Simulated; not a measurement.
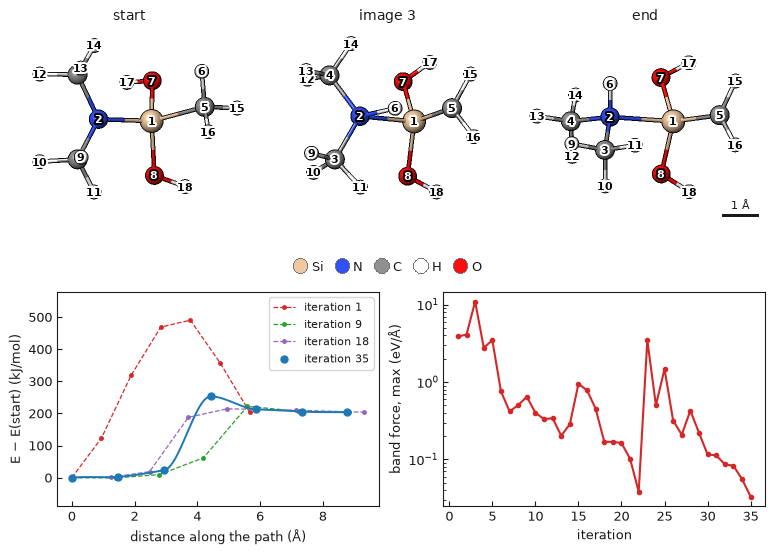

NEB run on C₃H₁₁NO₂Si. Images are numbered from 0 (start) to 6 (end). The plot follows the band through its iterations. A ball-and-stick model, seen at a tilt.

Computed with RKS PBE0-D4/def2-SVP.

Input file:
```yaml
crystal:
  periodic: [false, false, false]
  atoms:
    - {symbol: Si, position_ang: [0.581524, -0.712402, 0.316423]}
    - {symbol: N, position_ang: [-0.342391, 0.285600, -0.718803]}
    - {symbol: C, position_ang: [-1.739915, 0.067886, -1.001225]}
    - {symbol: C, position_ang: [0.116636, 1.604052, -1.081985]}
    - {symbol: C, position_ang: [0.619943, -0.228265, 2.109786]}
    - {symbol: H, position_ang: [1.025433, 0.780386, 2.222477]}
    - {symbol: O, position_ang: [2.162157, -0.656141, -0.140630]}
    - {symbol: O, position_ang: [-0.095014, -2.203252, 0.127709]}
    - {symbol: H, position_ang: [-2.385929, 0.773736, -0.457449]}
    - {symbol: H, position_ang: [-1.943503, 0.199287, -2.072188]}
    - {symbol: H, position_ang: [-2.029176, -0.946371, -0.727686]}
    - {symbol: H, position_ang: [-0.014637, 1.782826, -2.157565]}
    - {symbol: H, position_ang: [-0.433112, 2.395036, -0.550429]}
    - {symbol: H, position_ang: [1.177986, 1.719345, -0.853339]}
    - {symbol: H, position_ang: [1.248554, -0.900408, 2.699851]}
    - {symbol: H, position_ang: [-0.386411, -0.235482, 2.535436]}
    - {symbol: H, position_ang: [2.336677, -0.877155, -1.057514]}
    - {symbol: H, position_ang: [0.101381, -2.848779, 0.807029]}
basis:
  gaussian: {orbitals: def2-SVP}
hamiltonian: {xc: pbe0, dispersion: d4}
neb:
  images: 5
  climbing: true
  max_iterations: 40
  initial_path: idpp
  final_atoms:
    - {symbol: Si, position_ang: [0.754192, -0.754843, 0.457591]}
    - {symbol: N, position_ang: [-0.252043, 0.782308, -0.205869]}
    - {symbol: C, position_ang: [-1.696946, 0.574559, -0.022093]}
    - {symbol: C, position_ang: [0.077286, 1.199796, -1.580245]}
    - {symbol: C, position_ang: [0.430501, -1.245453, 2.062072]}
    - {symbol: H, position_ang: [0.045710, 1.514557, 0.435551]}
    - {symbol: O, position_ang: [2.184801, 0.017383, 0.128506]}
    - {symbol: O, position_ang: [0.233659, -1.691292, -0.806974]}
    - {symbol: H, position_ang: [-2.248495, 1.491284, -0.241746]}
    - {symbol: H, position_ang: [-2.016701, -0.217619, -0.697672]}
    - {symbol: H, position_ang: [-1.866173, 0.257498, 1.007320]}
    - {symbol: H, position_ang: [-0.187303, 0.387316, -2.254804]}
    - {symbol: H, position_ang: [-0.478078, 2.101060, -1.851744]}
    - {symbol: H, position_ang: [1.147664, 1.381726, -1.646137]}
    - {symbol: H, position_ang: [0.987375, -0.853844, 2.905783]}
    - {symbol: H, position_ang: [-0.339481, -1.968362, 2.306692]}
    - {symbol: H, position_ang: [2.920446, -0.346811, 0.624337]}
    - {symbol: H, position_ang: [0.303787, -2.629364, -0.620666]}
```

Launched with:
```bash
dft run in.yaml --threads 2 --pin off --events-out ev --progress --plain --max-ram 20480MiB --backend cpu
```

Q: Did the band converge, and can the barrier be trusted?

A: The run is converged, with reservations. The band converged in 35 iterations. The largest component of the band force went from 3.9 to 0.033 eV/Å. The climbing image converged on the top of the path. The largest force component is 0.58 eV/Å at the start and 0.57 eV/Å at the end; unless such forces sit on atoms held in place, that end is no minimum, and the barrier measured from it can be far off. The first iteration put the highest image at 490.6 kJ/mol. Forward barrier 253.1 kJ/mol, backward barrier 49.1 kJ/mol, with image 3 at the top; the reaction energy is +204.0 kJ/mol.

The run took roughly 40 core-minutes on a shared host.

Hardware used: 2 threads of AMD EPYC 7R13. The machine was shared, and the program was a development build.
